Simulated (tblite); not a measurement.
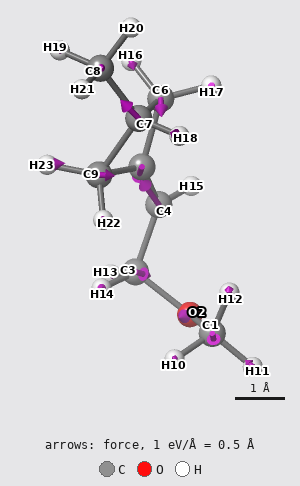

Starting geometry of C8H14O with the computed forces as purple arrows. Style: ball-and-stick. Shown from a free direction.

These are results of GFN2-xTB geometry optimisation, gas phase in tblite 0.8.0, not measurements. 

**What follows when this structure is relaxed?**

It isn't relaxed: the largest force vector, on a C atom, is 1.96 eV/Å. The final displacements have little in common with the starting forces (cosine between the two patterns 0.10). An H atom moves most after the best rigid fit: 0.58 Å. Largest moves by element: H 0.58 Å, C 0.39 Å, O 0.31 Å. Among the contacts that change: C–C 1.347 → 1.320 Å, C–O 1.429 → 1.404 Å, C–O 1.441 → 1.416 Å, C–H 1.110 → 1.090 Å. Among the angles between lasting bonds that change: C–C–C 84.2° → 88.9°, C–C–H 114.0° → 110.0°, O–C–C 109.3° → 112.9°. Over 134 geometry steps the energy falls by 0.259 eV.

Run time: the GFN2-xTB geometry optimisation behind this (23 atoms in its input) needed 1.6 s of wall time on one thread of Arm Neoverse N1, with a peak memory of 0.18 GiB. The host was shared with other jobs.
